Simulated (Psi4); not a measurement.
Single-point calculation of SiHCl2O

SiHCl2O, multiplicity 2, computed with r2SCAN/cc-pVTZ, UKS (Psi4 1.11).

The geometry comes from this level: PBE0-D4/def2-TZVP.

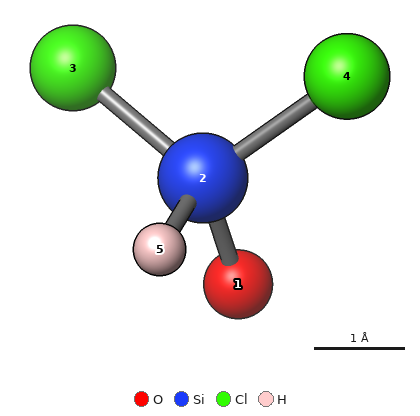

Fig. 1: The structure (ball-and-stick view, seen at a tilt; atoms are numbered from 1 in the order of the input).

Summary

```tsv
quantity	value
outcome	converged
total energy	−1285.741330 hartree
basis functions	146
⟨S²⟩	0.755
dipole moment	1.10 D
hardware	1 thread of Intel Xeon (Granite Rapids), 64 GiB of memory available, shared host
wall time	19 s
peak memory	1.3 GiB
```

The input (run.py)
```python
import psi4

psi4.set_memory('1600 MB')
psi4.set_num_threads(1)
psi4.set_output_file('run.log', False)

m = psi4.geometry("""
0 2
O      0.092100    -0.719000     1.517100
Si     0.084300    -0.040000     0.014900
Cl    -0.523700     1.894600     0.060800
Cl    -1.112100    -1.056100    -1.269800
H      1.509200    -0.153100    -0.364300
units angstrom
symmetry c1
""")

psi4.set_options({
    'basis': 'cc-pVTZ',
    'reference': 'uks',
    'scf_type': 'df',
    'guess': 'huckel',
})

E, wfn = psi4.energy('r2scan', molecule=m, return_wfn=True)
print(f'total energy {E:.8f} hartree = {E * 27.211386:.5f} eV')
for k, v in sorted(psi4.core.scalar_variables().items()):
    print(f'{k:45s} {v:18.10f}')
```

Command:
```bash
python run.py
```

What the program printed
```
h
    h
    h

    -----------------------------------------------------------------------

    Memory:     1.5 GiB
    Threads:    1
                ecpint, einsums, f̶o̶r̶t̶e̶, gauxc, gcp, g̶d̶m̶a̶, geometric, g̶p̶u̶_̶d̶f̶c̶c̶,
                i̶n̶t̶e̶g̶r̶a̶t̶o̶r̶x̶x̶, i̶p̶i̶, libefp, m̶d̶i̶, m̶p̶2̶d̶, m̶r̶c̶c̶, ooo,
                o̶p̶e̶n̶f̶e̶r̶m̶i̶o̶n̶p̶s̶i̶4̶, pcmsolver, p̶s̶i̶4̶f̶o̶c̶k̶c̶i̶, p̶s̶i̶x̶a̶s̶,
                p̶y̶e̶i̶n̶s̶u̶m̶s̶, r̶e̶s̶p̶, s̶i̶m̶i̶n̶t̶, s̶n̶s̶m̶p̶2̶,
                v̶2̶r̶d̶m̶_̶c̶a̶s̶s̶c̶f̶

   => Loading Basis Set <=

    Name: CC-PVTZ
    Role: ORBITAL
    Keyword: BASIS

         ---------------------------------------------------------
                                   SCF
                              UKS Reference
                        1 Threads,   1525 MiB Core
         ---------------------------------------------------------

  ==> Geometry <==

    Molecular point group: c1
    Full point group: C1

    Geometry (in Angstrom), charge = 0, multiplicity = 2:

       Center              X                  Y                   Z               Mass
    ------------   -----------------  -----------------  -----------------  -----------------
         O            0.543288992888    -0.862996195399     1.673401454991    15.994914619570
         SI           0.535488992888    -0.183996195399     0.171201454991    27.976926534650
         CL          -0.072511007112     1.750603804601     0.217101454991    34.968852682000
         CL          -0.660911007112    -1.200096195399    -1.113498545009    34.968852682000
         H            1.960388992888    -0.297096195399    -0.207998545009     1.007825032230

  Running in c1 symmetry.

  Rotational constants: A =      0.16214  B =      0.08459  C =      0.05953 [cm^-1]
  Rotational constants: A =   4860.72592  B =   2535.97927  C =   1784.73093 [MHz]
  Nuclear repulsion =  266.665462182626754

  Charge       = 0
  Multiplicity = 2
  Electrons    = 57
  Nalpha       = 29
  Nbeta        = 28

  ==> Algorithm <==

  SCF Algorithm Type is DF.
  DIIS enabled.
  MOM disabled.
  Fractional occupation disabled.
  Guess Type is HUCKEL.
  Energy threshold   = 1.00e-06
  Density threshold  = 1.00e-06
  Integral threshold = 1.00e-12

  ==> Primary Basis <==

  Basis Set: CC-PVTZ
    Blend: CC-PVTZ
    Number of shells: 52
    Number of basis functions: 146
    Number of Cartesian functions: 167
    Spherical Harmonics?: true
    Max angular momentum: 3

  ==> DFT Potential <==

   => LibXC <=

    Version 7.1.2

   => Composite Functional: R2SCAN <=

    r2SCAN Meta-GGA XC Functional  (0.1021/acs.jpclett.0c02405)

    Deriv               =              1
    GGA                 =           TRUE
    Meta                =           TRUE

    Exchange Hybrid     =          FALSE
    MP2 Hybrid          =          FALSE

   => Exchange Functionals <=

    1.0000   XC_MGGA_X_R2SCAN

   => Correlation Functionals <=

    1.0000   XC_MGGA_C_R2SCAN

   => LibXC Density Thresholds  <==

    XC_MGGA_C_R2SCAN:  1.00E-15
    XC_MGGA_X_R2SCAN:  1.00E-11

   => Molecular Quadrature <=

    Radial Scheme          =       TREUTLER
    Pruning Scheme         =           NONE
    Nuclear Scheme         =       TREUTLER

    Blocking Scheme        =         OCTREE
    BS radius alpha        =              1
    Pruning alpha          =              1
    Radial Points          =             75
    Spherical Points       =            302
    Total Points           =         106862
    Total Blocks           =            880
    Max Points             =            255
    Max Functions          =            146
    Weights Tolerance      =       1.00E-15

   => Loading Basis Set <=

    Name: (CC-PVTZ AUX)
    Role: JKFIT
    Keyword: DF_BASIS_SCF

  ==> Integral Setup <==

  DFHelper Memory: AOs need 0.081 GiB; user supplied 0.197 GiB.
  SCF_SUBTYPE=INCORE selected. In-core MEM_DF algorithm will be used.
  Using in-core AOs.

  ==> MemDFJK: Density-Fitted J/K Matrices <==

    J tasked:                   Yes
    K tasked:                    No
    wK tasked:                   No
    Memory [MiB]:               201
    Algorithm:                 Core
    Schwarz Cutoff:           1E-12
    Mask sparsity (%):       0.0000
    Fitting Condition:        1E-10

   => Auxiliary Basis Set <=

  Basis Set: (CC-PVTZ AUX)
    Blend: CC-PVTZ-JKFIT
    Number of shells: 146
    Number of basis functions: 472
    Number of Cartesian functions: 566
    Spherical Harmonics?: true
    Max angular momentum: 4

  Cached 100.0% of DFT collocation blocks in 0.921 [GiB].

  Minimum eigenvalue in the overlap matrix is 2.9571935164E-03.
  Reciprocal condition number of the overlap matrix is 6.2029687302E-04.
    Using symmetric orthogonalization.

  ==> Pre-Iterations <==

   -------------------------------------------------------
    Irrep   Nso     Nmo     Nalpha   Nbeta   Ndocc  Nsocc
   -------------------------------------------------------
     A        146     146      29      28      28       1
   -------------------------------------------------------
    Total     146     146      29      28      28       1
   -------------------------------------------------------

  ==> Iterations <==

                           Total Energy        Delta E     RMS |[F,P]|

   @DF-UKS iter   1: -1284.79211670201926   -1.28479e+03   1.10445e-02 DIIS/ADIIS
   @DF-UKS iter   2: -1277.95777362284821    6.83434e+00   2.04631e-02 DIIS/ADIIS
   @DF-UKS iter   3: -1284.86623486892972   -6.90846e+00   8.77144e-03 DIIS/ADIIS
   @DF-UKS iter   4: -1285.56169569141048   -6.95461e-01   4.00002e-03 DIIS/ADIIS
   @DF-UKS iter   5: -1285.71863620595218   -1.56941e-01   1.46242e-03 DIIS/ADIIS
   @DF-UKS iter   6: -1285.73647327807635   -1.78371e-02   6.26537e-04 DIIS/ADIIS
   @DF-UKS iter   7: -1285.74115389601752   -4.68062e-03   9.84958e-05 DIIS
   @DF-UKS iter   8: -1285.74129036336626   -1.36467e-04   4.90927e-05 DIIS
   @DF-UKS iter   9: -1285.74132300988026   -3.26465e-05   1.76877e-05 DIIS
   @DF-UKS iter  10: -1285.74132855567564   -5.54580e-06   7.16797e-06 DIIS
   @DF-UKS iter  11: -1285.74132986570794   -1.31003e-06   3.12351e-06 DIIS
   @DF-UKS iter  12: -1285.74133016227188   -2.96564e-07   9.62368e-07 DIIS
  Energy and wave function converged.

  ==> Post-Iterations <==

   Electrons on quadrature grid:
      Nalpha   =   29.0000019893 ; deviation = 1.989e-06
      Nbeta    =   27.9999964793 ; deviation = -3.521e-06
      Ntotal   =   56.9999984686 ; deviation = -1.531e-06

   @Spin Contamination Metric:   4.875200927E-03
   @S^2 Expected:                7.500000000E-01
   @S^2 Observed:                7.548752009E-01
   @S   Expected:                5.000000000E-01
   @S   Observed:                5.000000000E-01

    Orbital Energies [Eh]
    ---------------------

    Alpha Occupied:

       1A   -101.240399     2A   -101.240396     3A    -65.939651
       4A    -19.038750     5A     -9.394359     6A     -9.394355
       7A     -7.136967     8A     -7.136964     9A     -7.131499
      10A     -7.131495    11A     -7.131224    12A     -7.131221
      13A     -5.299829    14A     -3.642599    15A     -3.641245
      16A     -3.640263    17A     -0.988584    18A     -0.828660
      19A     -0.805985    20A     -0.518981    21A     -0.441816
      22A     -0.415342    23A     -0.404721    24A     -0.376617
      25A     -0.345717    26A     -0.340652    27A     -0.324700
      28A     -0.324575    29A     -0.310242

    Alpha Virtual:

      30A     -0.015516    31A      0.005155    32A      0.015323
      33A      0.054991    34A      0.119141    35A      0.163657
      36A      0.175753    37A      0.187535    38A      0.191503
      39A      0.221223    40A      0.237451    41A      0.262187
      42A      0.327326    43A      0.329819    44A      0.348575
      45A      0.359903    46A      0.373389    47A      0.383903
      48A      0.385900    49A      0.420358    50A      0.422535
      51A      0.505695    52A      0.507600    53A      0.524199
      54A      0.565403    55A      0.585471    56A      0.597967
      57A      0.609666    58A      0.610766    59A      0.679563
      60A      0.705429    61A      0.723082    62A      0.728008
      63A      0.853293    64A      0.883879    65A      0.929402
      66A      0.955617    67A      0.969274    68A      1.025805
      69A      1.049444    70A      1.065411    71A      1.140401
      72A      1.160938    73A      1.175693    74A      1.207570
      75A      1.254656    76A      1.265664    77A      1.269674
      78A      1.329186    79A      1.457102    80A      1.510951
      81A      1.580182    82A      1.613569    83A      1.880283
      84A      1.888677    85A      1.916342    86A      1.923015
      87A      1.932578    88A      1.960834    89A      1.995478
      90A      2.001516    91A      2.003735    92A      2.018610
      93A      2.022064    94A      2.074093    95A      2.075350
      96A      2.080051    97A      2.083864    98A      2.114585
      99A      2.144202   100A      2.152458   101A      2.198742
     102A      2.215072   103A      2.239526   104A      2.248908
     105A      2.260036   106A      2.269431   107A      2.304267
     108A      2.312713   109A      2.324473   110A      2.387240
     111A      2.500323   112A      2.522401   113A      2.533256
     114A      2.582184   115A      2.645029   116A      2.663765
     117A      2.726807   118A      3.080708   119A      3.379159
     120A      3.395992   121A      3.409689   122A      3.603786
     123A      3.647906   124A      3.722387   125A      3.767868
     126A      3.911961   127A      4.051527   128A      4.058220
     129A      4.092965   130A      4.518396   131A      4.974714
     132A      5.012009   133A      5.036953   134A      5.130273
     135A      5.165512   136A      5.223394   137A      5.239905
     138A      5.274680   139A      5.297727   140A      5.378978
     141A      6.256059   142A      6.272040   143A      6.588057
     144A      6.625025   145A      6.783878   146A      8.699759

    Beta Occupied:

       1A   -101.240291     2A   -101.240289     3A    -65.939956
       4A    -19.010946     5A     -9.394300     6A     -9.394296
       7A     -7.136688     8A     -7.136685     9A     -7.131448
      10A     -7.131444    11A     -7.131191    12A     -7.131187
      13A     -5.300043    14A     -3.642888    15A     -3.641627
      16A     -3.640642    17A     -0.914251    18A     -0.825611
      19A     -0.805344    20A     -0.511469    21A     -0.413132
      22A     -0.408437    23A     -0.387886    24A     -0.340464
      25A     -0.337215    26A     -0.321719    27A     -0.321404
      28A     -0.301002

    Beta Virtual:

      29A     -0.237958    30A     -0.010804    31A      0.010669
      32A      0.016821    33A      0.065762    34A      0.121860
      35A      0.164367    36A      0.184062    37A      0.192238
      38A      0.192987    39A      0.229982    40A      0.237812
      41A      0.265921    42A      0.328854    43A      0.332458
      44A      0.349592    45A      0.360391    46A      0.379079
      47A      0.384523    48A      0.390248    49A      0.422636
      50A      0.424717    51A      0.506106    52A      0.514875
      53A      0.526006    54A      0.578868    55A      0.586708
      56A      0.602045    57A      0.615087    58A      0.617464
      59A      0.682806    60A      0.710860    61A      0.726081
      62A      0.772943    63A      0.859192    64A      0.901127
      65A      0.941011    66A      0.959443    67A      0.973799
      68A      1.030379    69A      1.057920    70A      1.071089
      71A      1.141614    72A      1.178073    73A      1.200123
      74A      1.212270    75A      1.261385    76A      1.276326
      77A      1.284490    78A      1.336121    79A      1.473880
      80A      1.528407    81A      1.615854    82A      1.666090
      83A      1.883478    84A      1.901970    85A      1.916506
      86A      1.923597    87A      1.933358    88A      1.969486
      89A      1.997208    90A      2.003204    91A      2.004875
      92A      2.020521    93A      2.027773    94A      2.073982
      95A      2.075297    96A      2.081654    97A      2.084813
      98A      2.125519    99A      2.146914   100A      2.154632
     101A      2.200161   102A      2.235887   103A      2.247085
     104A      2.251261   105A      2.260278   106A      2.274008
     107A      2.306497   108A      2.315273   109A      2.326079
     110A      2.397891   111A      2.507728   112A      2.528092
     113A      2.536627   114A      2.584150   115A      2.647444
     116A      2.667087   117A      2.736400   118A      3.093256
     119A      3.410718   120A      3.410869   121A      3.422705
     122A      3.628505   123A      3.670459   124A      3.786317
     125A      3.831128   126A      3.938875   127A      4.081250
     128A      4.085166   129A      4.122511   130A      4.541268
     131A      4.977188   132A      5.026866   133A      5.066061
     134A      5.196117   135A      5.228675   136A      5.260182
     137A      5.276445   138A      5.292900   139A      5.311617
     140A      5.420469   141A      6.349970   142A      6.383895
     143A      6.624807   144A      6.685154   145A      6.803375
     146A      8.752709

    Final Occupation by Irrep:
              A
    DOCC [    28 ]
    SOCC [     1 ]
    NA   [    29 ]
    NB   [    28 ]

  @DF-UKS Final Energy: -1285.74133016227188

   => Energetics <=

    Nuclear Repulsion Energy =            266.6654621826267544
    One-Electron Energy =               -2307.1435265181094110
    Two-Electron Energy =                 841.0484594734130042
    DFT Exchange-Correlation Energy =     -86.3117253002021840
    Empirical Dispersion Energy =           0.0000000000000000
    VV10 Nonlocal Energy =                  0.0000000000000000
    Total Energy =                      -1285.7413301622718791

  UHF NO Occupations:
  HONO-2 :   27  A 1.9991866
  HONO-1 :   28  A 1.9990072
  HONO-0 :   29  A 1.0000000
  LUNO+0 :   30  A 0.0009928
  LUNO+1 :   31  A 0.0008134
  LUNO+2 :   32  A 0.0003818
  LUNO+3 :   33  A 0.0002329

Computation Completed

Properties will be evaluated at   0.000000,   0.000000,   0.000000 [a0]

Properties computed using the SCF density matrix

 Multipole Moments:

 ------------------------------------------------------------------------------------
     Multipole            Electronic (a.u.)      Nuclear  (a.u.)        Total (a.u.)
 ------------------------------------------------------------------------------------

 L = 1.  Multiply by 2.5417464519 to convert [e a0] to [Debye]
 Dipole X            :         -2.2545326            2.5234885            0.2689558
 Dipole Y            :          0.8836386           -0.7906295            0.0930091
 Dipole Z            :         -0.9628097            0.6373724           -0.3254373
 Magnitude           :                                                    0.4323163

 ------------------------------------------------------------------------------------

	total time  =         17 seconds =       0.28 minutes
```

Standard output
```
total energy -1285.74133016 hartree = -34986.80363 eV
CURRENT ENERGY                                  -1285.7413301623
CURRENT REFERENCE ENERGY                        -1285.7413301623
DD SOLVATION ENERGY                                 0.0000000000
DFT FUNCTIONAL TOTAL ENERGY                     -1285.7413301623
DFT TOTAL ENERGY                                -1285.7413301623
DFT VV10 ENERGY                                     0.0000000000
DFT XC ENERGY                                     -86.3117253002
GRID ELECTRONS ALPHA                               29.0000019893
GRID ELECTRONS BETA                                27.9999964793
GRID ELECTRONS TOTAL                               56.9999984686
NUCLEAR REPULSION ENERGY                          266.6654621826
ONE-ELECTRON ENERGY                             -2307.1435265181
PCM POLARIZATION ENERGY                             0.0000000000
PE ENERGY                                           0.0000000000
SCF ITERATION ENERGY                            -1285.7413301623
SCF ITERATIONS                                     12.0000000000
SCF TOTAL ENERGY                                -1285.7413301623
TWO-ELECTRON ENERGY                               841.0484594734
XC GRID RADIAL POINTS                              75.0000000000
XC GRID SPHERICAL POINTS                          302.0000000000
XC GRID TOTAL POINTS                           106862.0000000000
```
